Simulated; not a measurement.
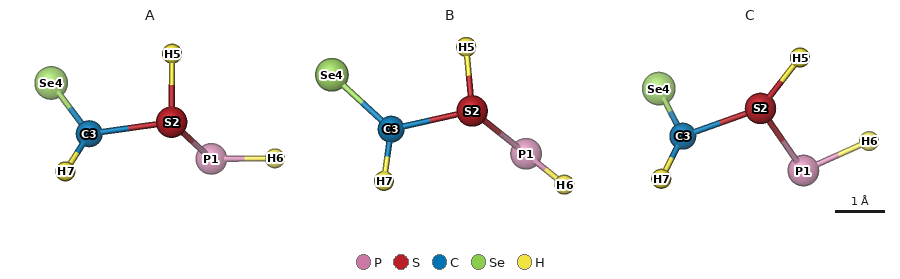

3 geometries from one relaxation of CH$_{3}$PSSe, in shuffled order. The picture is a ball-and-stick view, seen at a tilt.

The run prepares an end point of a later path (hydrogen shift) calculation, from a guessed geometry.

Level of theory: RKS BHLYP-D4/def2-SVP. Settings: no spin polarisation; force threshold 0.02 eV/Å; at most 50 steps.

**Put them in the order of the run, from the start to the converged end.**

C, A, B. They are steps 0, 4, 13, at +3.524 eV, +0.452 eV relative to the last. H6 moves most after the best rigid fit: 1.11 Å. By element the largest moves are H 1.11 Å, Se 0.96 Å, P 0.63 Å, S 0.26 Å, C 0.23 Å. Among the contacts that change: P1–Se4 3.466 → 4.427 Å, S2–Se4 2.702 → 3.129 Å, C3–Se4 1.605 → 1.739 Å, P1–H6 1.505 → 1.419 Å. Bond angles that change, for instance: C3–S2–H5 148.4° → 95.3°, S2–C3–Se4 105.8° → 126.3°, P1–S2–C3 90.6° → 105.1°. The energy falls by 3.524 eV in 12 accepted moves (13 points after the start). Largest force component: 5.7 eV/Å at the start, 0.0078 eV/Å at the end. The line search rejected the trial step at point 11 of the run. The run took 36 s on 2 threads of Arm Neoverse V2 (shared host), peak memory 0.22 GiB.
